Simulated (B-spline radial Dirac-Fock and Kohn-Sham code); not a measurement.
Neutral Md, configuration [Rn] 5f12 6d1 7s2, which is not the ground configuration. Level of theory: Thomson × f² and Klein–Nishina × S on Dirac–Fock densities, without anomalous dispersion; calculated with a B-spline radial code.

What should this plot look like? Coherent and incoherent photon scattering cross sections against photon energy, computed at the marked points and joined by straight lines.

Coherent scattering falls from 3190 b at 8.05 keV to 1.98 b at 1.00 MeV. Incoherent scattering is largest at 100 keV among the points computed (40.7 b), and it overtakes the coherent part between 200 keV and 500 keV.

The result:

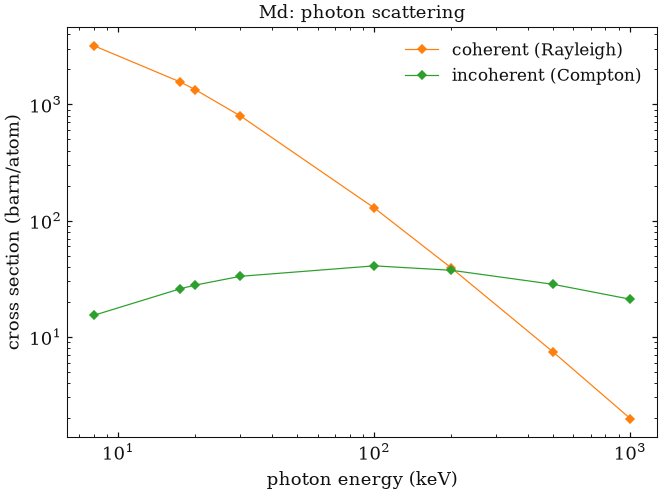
